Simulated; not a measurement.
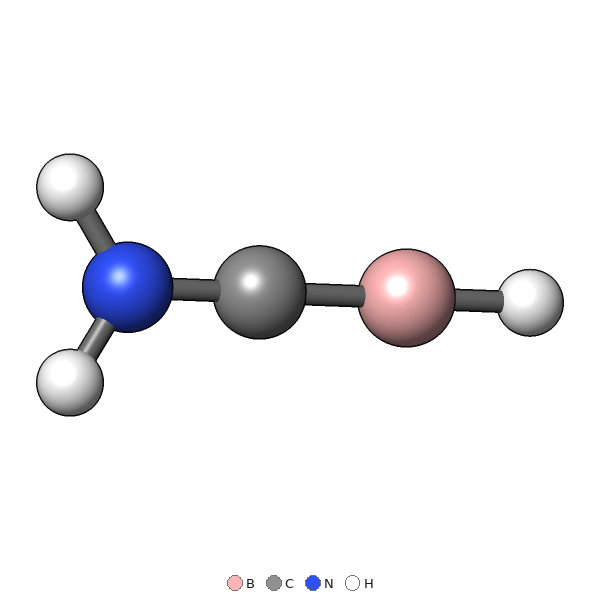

State: charge +1, singlet. The computed structure is the end point of a PBE0-D4/def2-TZVP optimisation. No frequency run is at hand to confirm it as a minimum. Properties computed with RKS PBE0-D4/def2-TZVPP.

Predict the main results.

The species is CH3BN(+).
- HOMO energy (Kohn–Sham orbital): −13.57 eV
- LUMO energy (Kohn–Sham orbital): −10.19 eV
- HOMO–LUMO gap: 3.39 eV

Cost: the PBE0-D4/def2-TZVPP run behind this (6 atoms in its input) took 0.6 s of wall time on 2 threads of Intel Xeon Platinum 8581C. The host was shared, so the time is rough. The program was a development build.
